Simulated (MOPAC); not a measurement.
# Geometry relaxation of GeHSF$_{3}$ (charge +1) (part 1 of 2)

The run: geometry relaxation of GeHSF$_{3}$, charge +1, multiplicity 2. Method and program: PM6-D3, unrestricted, dispersion D3 (MOPAC 23.2.5).

The geometry was optimised with PM6-D3.

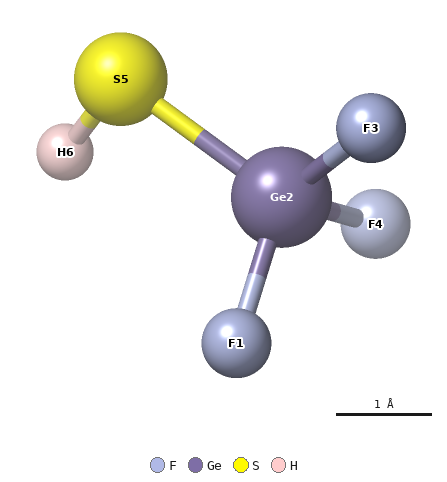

**Figure 1.** The input geometry (ball-and-stick view, seen at a tilt; atoms are numbered from 1 in the order of the input). Sticks mark near contacts. Bond lengths as drawn: F–Ge 1.70 Å, Ge–S 2.15 Å and H–S 1.36 Å.

Key numbers:

```json
{"quantity": "outcome", "value": "converged"}
{"quantity": "total energy", "value": "−61.574787 hartree"}
{"quantity": "dispersion energy", "value": "−0.001692 hartree"}
{"quantity": "heat of formation", "value": "0.69 kcal/mol"}
{"quantity": "basis functions", "value": "26"}
{"quantity": "largest force", "value": "0.001 eV/Å"}
{"quantity": "⟨S²⟩", "value": "0.761"}
{"quantity": "hardware", "value": "1 thread of Arm Neoverse N1, 54 GiB of memory available, shared host"}
{"quantity": "peak memory", "value": "0.073 GiB"}
```

Notes:

MOPAC's energies along a path are heats of formation.

Input (mol.mop):
```
PM6-D3 DOUBLET CYCLES=300 GNORM=0.05 DISP CHARGE=1 UHF AUX(PRECISION=6) T=10M THREADS=1
F3GeHS charge 1

F -0.774528 1 -1.040148 1 1.263115 1
Ge 0.268059 1 -0.404878 1 0.081212 1
F 1.859459 1 -0.810796 1 0.501850 1
F -0.124827 1 -1.212783 1 -1.361149 1
S 0.064295 1 1.731424 1 -0.109063 1
H -1.253067 1 1.811424 1 -0.440663 1
```

Run as:
```bash
mopac mol.mop
```

What the program printed:
```
MOPAC v23.2.5
PM6-D3 CALCULATION RESULTS

 *  PM6-D3     - CORRECT DISPERSION USING D3 METHOD
 *  DOUBLET    - SPIN STATE DEFINED AS A DOUBLET
 *  UHF        - UNRESTRICTED HARTREE-FOCK CALCULATION
 *
 *
 *
 *                 CHARGE ON SYSTEM = +1
 *
 *
 *
 *  THREADS=1  - MULTI-THREADING NOT USED
 *  CYCLES=    - DO A MAXIMUM OF 300 STEPS
 *  GNORM      - EXIT WHEN GRADIENT NORM DROPS BELOW 0.050
 *  AUX        - OUTPUT AUXILIARY INFORMATION
 *  DISP       - PRINT DISPERSION AND HYDROGEN BOND ENERGIES
PM6-D3 DOUBLET CYCLES=300 GNORM=0.05 DISP CHARGE=1 UHF AUX(PRECISION=6) T=10M THREADS=1
 F3GeHS charge 1

   ATOM   CHEMICAL          X               Y               Z
  NUMBER   SYMBOL      (ANGSTROMS)     (ANGSTROMS)     (ANGSTROMS)

     1       F         -0.77452800  *  -1.04014800  *   1.26311500  *
     2      Ge          0.26805900  *  -0.40487800  *   0.08121200  *
     3       F          1.85945900  *  -0.81079600  *   0.50185000  *
     4       F         -0.12482700  *  -1.21278300  *  -1.36114900  *
     5       S          0.06429500  *   1.73142400  *  -0.10906300  *
     6       H         -1.25306700  *   1.81142400  *  -0.44066300  *

          CARTESIAN COORDINATES

    NO.       ATOM           X           Y           Z

     1         F         -0.7745     -1.0401      1.2631
     2        Ge          0.2681     -0.4049      0.0812
     3         F          1.8595     -0.8108      0.5019
     4         F         -0.1248     -1.2128     -1.3611
     5         S          0.0643      1.7314     -0.1091
     6         H         -1.2531      1.8114     -0.4407

           Empirical Formula: H F3 Ge S  =     6 atoms

      MOLECULAR POINT GROUP   :   Cs

 DOUBLET STATE CALCULATION

          UHF CALCULATION, NO. OF ALPHA ELECTRONS =   16
                           NO. OF BETA  ELECTRONS =   15

          Geometry optimization using EF

          DIAGONAL MATRIX USED AS START HESSIAN
```

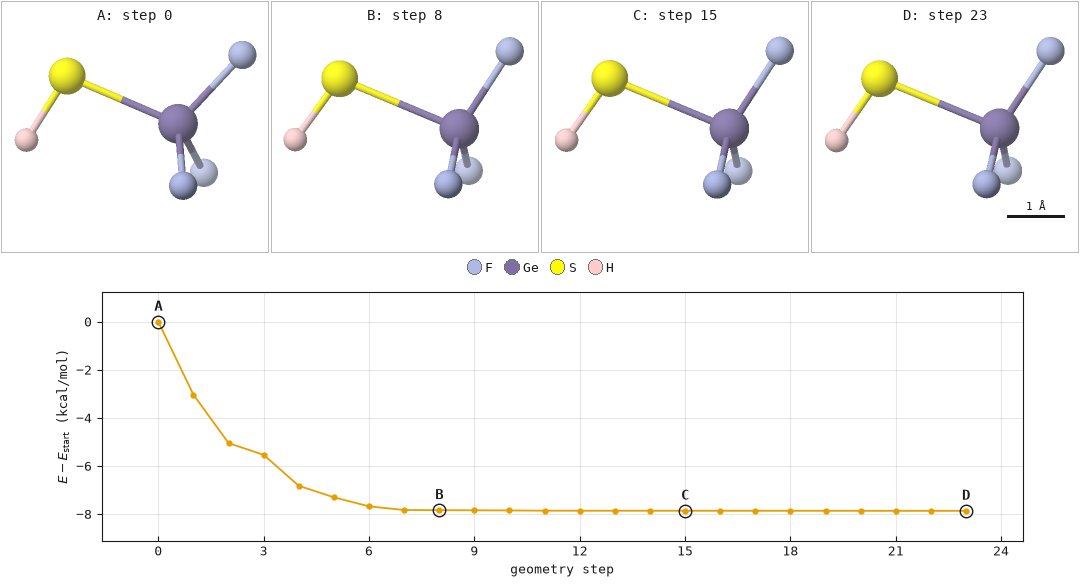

**Figure 2.** Frames of the relaxation (ball-and-stick view, seen on its broad side) above the curves, on which the letters mark them (steps are counted from 0).

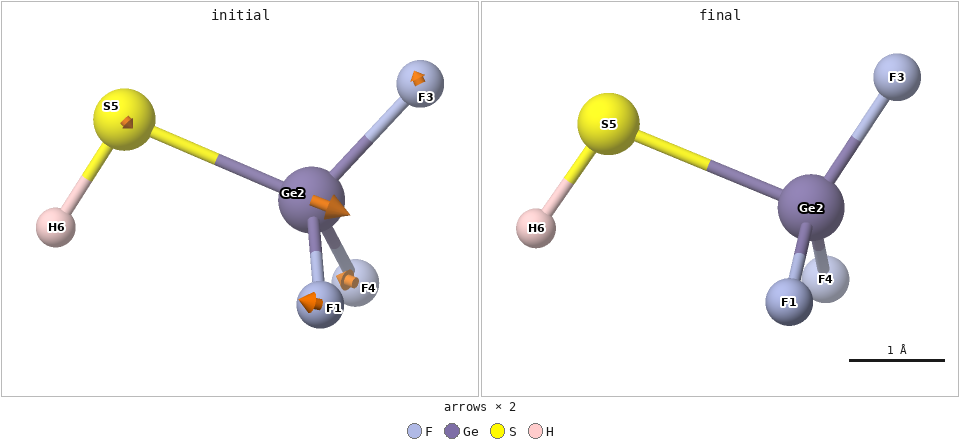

**Figure 3.** Before (left) and after (right) the relaxation, at one scale (ball-and-stick view, seen on its broad side). The orange arrows give the displacements, magnified 2 times. After 23 geometry steps the energy has fallen by 7.86 kcal/mol. Largest force component: 3.4 eV/Å at the start, 0.0012 eV/Å at the end. Ge2 moves most after the best rigid fit: 0.22 Å. By element the largest moves are Ge 0.22 Å, F 0.13 Å, S 0.06 Å, H 0.01 Å. Among the contacts that change: Ge2–S5 2.154 → 2.317 Å, F1–Ge2 1.699 → 1.666 Å, Ge2–F3 1.695 → 1.662 Å, S5–H6 1.361 → 1.354 Å. Among the angles that change: F1–Ge2–S5 112.0° → 100.0°, F1–Ge2–F4 105.7° → 116.3°, F3–Ge2–S5 110.4° → 101.6°. (Atoms are counted from 1 in the order of the input.)

```
 CYCLE:     1 TIME:   0.008 TIME LEFT: 10.00M  GRAD.:    92.643 HEAT:  8.553515
 CYCLE:     2 TIME:   0.008 TIME LEFT: 10.00M  GRAD.:    73.472 HEAT:  5.520033
 CYCLE:     3 TIME:   0.000 TIME LEFT: 10.00M  GRAD.:    52.043 HEAT:  3.507737
 CYCLE:     4 TIME:   0.008 TIME LEFT: 10.00M  GRAD.:    54.654 HEAT:  3.017682
 CYCLE:     5 TIME:   0.008 TIME LEFT: 10.00M  GRAD.:    24.987 HEAT:  1.731713
 CYCLE:     6 TIME:   0.000 TIME LEFT: 10.00M  GRAD.:    12.339 HEAT:  1.251945
 CYCLE:     7 TIME:   0.008 TIME LEFT: 10.00M  GRAD.:     8.763 HEAT: 0.8765560
 CYCLE:     8 TIME:   0.000 TIME LEFT: 10.00M  GRAD.:     2.546 HEAT: 0.7246201
 CYCLE:     9 TIME:   0.008 TIME LEFT: 10.00M  GRAD.:     1.540 HEAT: 0.7169837
 CYCLE:    10 TIME:   0.000 TIME LEFT: 10.00M  GRAD.:     2.131 HEAT: 0.7122962
 CYCLE:    11 TIME:   0.000 TIME LEFT: 10.00M  GRAD.:     1.915 HEAT: 0.7059838
 CYCLE:    12 TIME:   0.008 TIME LEFT: 10.00M  GRAD.:     0.855 HEAT: 0.6963941
 CYCLE:    13 TIME:   0.000 TIME LEFT: 10.00M  GRAD.:     0.446 HEAT: 0.6947955
 CYCLE:    14 TIME:   0.008 TIME LEFT: 10.00M  GRAD.:     0.339 HEAT: 0.6942885
 CYCLE:    15 TIME:   0.000 TIME LEFT: 10.00M  GRAD.:     0.352 HEAT: 0.6939221
 CYCLE:    16 TIME:   0.008 TIME LEFT: 10.00M  GRAD.:     0.522 HEAT: 0.6930923
 CYCLE:    17 TIME:   0.000 TIME LEFT: 10.00M  GRAD.:     0.375 HEAT: 0.6926308
 CYCLE:    18 TIME:   0.008 TIME LEFT: 10.00M  GRAD.:     0.401 HEAT: 0.6920933
 CYCLE:    19 TIME:   0.000 TIME LEFT: 10.00M  GRAD.:     0.256 HEAT: 0.6918987
 CYCLE:    20 TIME:   0.008 TIME LEFT: 10.00M  GRAD.:     0.229 HEAT: 0.6917004
 CYCLE:    21 TIME:   0.000 TIME LEFT: 10.00M  GRAD.:     0.296 HEAT: 0.6904960
 CYCLE:    22 TIME:   0.000 TIME LEFT: 10.00M  GRAD.:     0.092 HEAT: 0.6903190
 CYCLE:    23 TIME:   0.008 TIME LEFT: 10.00M  GRAD.:     0.051 HEAT: 0.6902700
 CYCLE:    24 TIME:   0.000 TIME LEFT: 10.00M  GRAD.:     0.047 HEAT: 0.6902594

     GRADIENT =  0.04742 IS LESS THAN CUTOFF =  0.05000

 -------------------------------------------------------------------------------
 PM6-D3 DOUBLET CYCLES=300 GNORM=0.05 DISP CHARGE=1 UHF AUX(PRECISION=6) T=10M THREADS=1
 F3GeHS charge 1

     GEOMETRY OPTIMISED USING EIGENVECTOR FOLLOWING (EF).
     SCF FIELD WAS ACHIEVED

                              PM6-D3 CALCULATION

          FINAL HEAT OF FORMATION =          0.69026 KCAL/MOL =       2.88804 KJ/MOL

          TOTAL ENERGY            =     -38638.76192 KCAL/MOL = ELECTRONIC ENERGY + CORE-CORE REPULSION
          ENERGY OF ATOMS         =      38640.54434 KCAL/MOL
                              SUM =          1.78242 KCAL/MOL
          DISPERSION ENERGY       =         -1.06152 KCAL/MOL
          H-BOND ENERGY           =         -0.03065 KCAL/MOL
                              SUM =          0.69026 KCAL/MOL = FINAL HEAT OF FORMATION

          TOTAL ENERGY            =      -1675.53530 EV
          ELECTRONIC ENERGY       =      -3721.54272 EV
          CORE-CORE REPULSION     =       2046.00742 EV
          COSMO AREA              =        119.73 SQUARE ANGSTROMS
          COSMO VOLUME            =        109.83 CUBIC ANGSTROMS

          GRADIENT NORM           =          0.04742          =       0.01936 PER ATOM
          IONIZATION POTENTIAL    =         16.330165 EV
          ALPHA SOMO LUMO (EV)    =        -16.925 -6.915
          BETA  SOMO LUMO (EV)    =        -16.330 -8.979
          NO. OF ALPHA ELECTRONS  =         16
          NO. OF BETA  ELECTRONS  =         15
          MOLECULAR WEIGHT        =        162.6531         POINT GROUP:  Cs

          MOLECULAR DIMENSIONS (Angstroms)

            Atom       Atom       Distance
            H     6    F     3     4.17436
            F     4    F     1     2.83091
            S     5    F     1     2.42788

          SCF CALCULATIONS        =         26

          WALL-CLOCK TIME         =      0.109 SECONDS
          COMPUTATION TIME        =      0.110 SECONDS

   ATOM   CHEMICAL          X               Y               Z
  NUMBER   SYMBOL      (ANGSTROMS)     (ANGSTROMS)     (ANGSTROMS)

     1       F         -0.81585729  *  -0.89080795  *   1.30633850  *
     2      Ge          0.29240723  *  -0.58918883  *   0.09947820  *
     3       F          1.89985019  *  -0.71233818  *   0.50502391  *
     4       F         -0.13784664  *  -1.07072988  *  -1.43629574  *
     5       S          0.04027524  *   1.70415671  *  -0.11206114  *
     6       H         -1.26363032  *   1.83679000  *  -0.45395216  *

                             CARTESIAN COORDINATES

   1    F       -0.815857288    -0.890807951     1.306338505
   2   Ge        0.292407230    -0.589188829     0.099478201
   3    F        1.899850190    -0.712338177     0.505023912
   4    F       -0.137846636    -1.070729876    -1.436295741
   5    S        0.040275241     1.704156713    -0.112061140
   6    H       -1.263630321     1.836790001    -0.453952156

           Empirical Formula: H F3 Ge S  =     6 atoms

      MOLECULAR POINT GROUP   :   Cs

          ALPHA EIGENVALUES
 -45.43830 -45.35863 -44.60507 -36.35873 -24.43974 -21.70081 -21.39471 -21.39266
 -20.64790 -20.61609 -20.60201 -19.95760 -19.32237 -19.22046 -17.19784 -16.92477
  -6.91493  -6.72631  -5.83203  -5.75180  -5.55302  -5.52042  -5.29193  -3.78142
  -3.76725  -3.34148

           BETA EIGENVALUES
 -45.44519 -45.35856 -44.60729 -31.97435 -24.36982 -21.68022 -21.37992 -21.37624
 -20.64394 -20.61308 -20.60546 -19.46893 -19.30257 -19.13000 -16.33017  -8.97854
  -6.91759  -6.70324  -6.17245  -5.58912  -5.51602  -5.36956  -5.24070  -3.77822
  -3.74234  -3.16676

              NET ATOMIC CHARGES AND DIPOLE CONTRIBUTIONS

  ATOM NO.   TYPE          CHARGE      No. of ELECS.   s-Pop       p-Pop       d-Pop
    1          F          -0.405829        7.4058     1.96001     5.44582
    2         Ge           1.766752        2.2332     1.01340     1.21985
    3          F          -0.389265        7.3893     1.95983     5.42943
    4          F          -0.405916        7.4059     1.96000     5.44591
    5          S           0.212958        5.7870     1.91555     3.69603     0.17547
    6          H           0.221300        0.7787     0.77870
 DIPOLE           X         Y         Z       TOTAL
 POINT-CHG.    -1.672     4.947    -0.747     5.275
 HYBRID         0.257     0.643     0.025     0.693
 SUM           -1.414     5.590    -0.722     5.811

          ATOMIC ORBITAL ELECTRON POPULATIONS

     Atom    s        px        py        pz      x^2-y^2     xz        z^2       yz        xy
    1  F   1.96001   1.76384   1.94930   1.73268
    2 Ge   1.01340   0.42388   0.37612   0.41985
    3  F   1.95983   1.53022   1.95758   1.94163
    4  F   1.96000   1.93779   1.92932   1.57880
    5  S   1.91555   1.16890   1.52989   0.99725   0.09425   0.01997   0.04937   0.01021   0.00167
    6  H   0.77870

                    (SZ)    =    0.500000
                    (S**2)  =    0.760992

          ATOMIC ORBITAL SPIN POPULATIONS

    Atom   Total    s     px     py     pz   x^2-y^2  xz     z^2    yz     xy
         Atomic
    1  F -0.0003  0.000  0.001 -0.001 -0.000
    2 Ge -0.0224 -0.005 -0.000 -0.017 -0.000
    3  F -0.0040 -0.000 -0.003 -0.002  0.000
    4  F -0.0004  0.000  0.001 -0.002  0.001
    5  S  1.0520  0.020  0.085  0.054  0.919 -0.017 -0.003 -0.016  0.009  0.000
    6  H -0.0250 -0.025

 *                    *
 * JOB ENDED NORMALLY *
 *                    *

 TOTAL JOB TIME:             0.11 SECONDS

 == MOPAC DONE ==
```
